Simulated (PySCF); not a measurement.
## Run report: I⁻, atomic calculation

- system: I⁻, configuration 1s2 2s2 2p6 3s2 3p6 3d10 4s2 4p6 4d10 5s2 5p6, multiplicity 1.
- method: unrestricted PBEsol, ANO-RCC-VTZP, spin-free X2C-1e, Gaussian nucleus (PySCF)

Input:
```python
from pyscf import gto, scf, dft, mp, cc
import basis_set_exchange as bse
mol = gto.M(atom="I 0 0 0", charge=-1, spin=0, symmetry="D2h",
            basis=gto.basis.parse(bse.get_basis("ANO-RCC-VTZP", elements=["I"], fmt="nwchem")),
            nucmod="G")
mf = dft.UKS(mol, xc="PBEsol").sfx2c1e()
mf.irrep_nelec = {'Ag': (9, 9), 'B1g': (2, 2), 'B2g': (2, 2), 'B3g': (2, 2), 'B1u': (4, 4), 'B2u': (4, 4), 'B3u': (4, 4)}
mf.kernel()
```

The script is an equivalent of what the driver set up; the driver started from orbitals of its own, so the log can be shorter than this script's would be, and it computed the properties (radii, ⟨L²⟩, response) afterwards. It held the occupations shell by shell, which the script's counts by irreducible representation don't always enforce.

The program's output (extracts):
```
damping factor = 0
level_shift factor = 0
DIIS = <class 'pyscf.scf.diis.CDIIS'>
diis_start_cycle = 1
diis_space = 10
diis_damp = 0
SCF conv_tol = 1e-09
SCF conv_tol_grad = None
number electrons alpha = 27  beta = 27
XC functionals = PBEsol
    J. P. Perdew, A. Ruzsinszky, G. I. Csonka, O. A. Vydrov, G. E. Scuseria, L. A. Constantin, X. Zhou, and K. Burke.,  Phys. Rev. Lett. 100, 136406 (2008)
    J. P. Perdew, A. Ruzsinszky, G. I. Csonka, O. A. Vydrov, G. E. Scuseria, L. A. Constantin, X. Zhou, and K. Burke.,  Phys. Rev. Lett. 100, 136406 (2008)
cycle= 1 E= -7111.95382661959  delta_E= -0.0125  |g|= 0.0419  |ddm|= 0.106
cycle= 2 E= -7111.95352691845  delta_E= 0.0003  |g|= 0.0451  |ddm|= 0.0776
cycle= 3 E= -7111.95442201143  delta_E= -0.000895  |g|= 0.00982  |ddm|= 0.046
cycle= 4 E= -7111.95443501278  delta_E= -1.3e-05  |g|= 0.0014  |ddm|= 0.00197
cycle= 5 E= -7111.95443673649  delta_E= -1.72e-06  |g|= 2.04e-06  |ddm|= 0.00208
cycle= 6 E= -7111.95443673649  delta_E= -3.64e-12  |g|= 7.12e-07  |ddm|= 4.52e-06
converged SCF energy = -7111.95443673649  <S^2> = -1.0658141e-14  2S+1 = 1
```

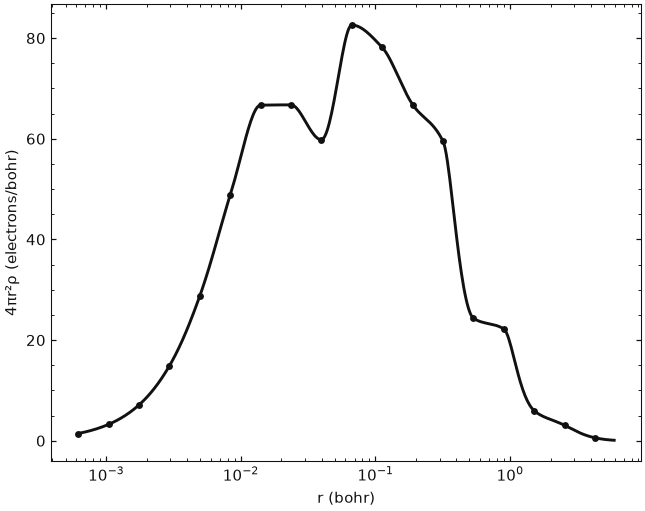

Spherically averaged radial density 4πr²ρ of the mean field; markers are the stored points, which are sparse, and the line is a monotone interpolation between them. The largest stored value is 82.6 electrons/bohr at r = 0.067 bohr. Root-mean-square radii of the shells: 3p 0.336, 4s 0.787, 4p 0.846, 4d 0.999, 5s 2.14, 5p 2.90 bohr. That of 5p is set by the basis, since the level lies above zero.

Key numbers:

- outcome: converged; a filled orbital lies above zero
- total energy: −7111.9544 hartree
- SCF iterations: 6
- hardware: 1 CPU thread, shared host
- CPU time: 1 s (integrals apart)

Remarks:

The highest filled orbital (5p, 0.0932 eV) lies above zero. That is common for anions, where the functional's self-interaction leaves the outer electrons unbound; only the finite basis holds them, so such levels depend on it. Radii and densities are those of the two-component orbitals, without the picture-change correction, so the innermost s shells come out slightly too small (about 1 % for 1s near Z = 40, more for heavier atoms).
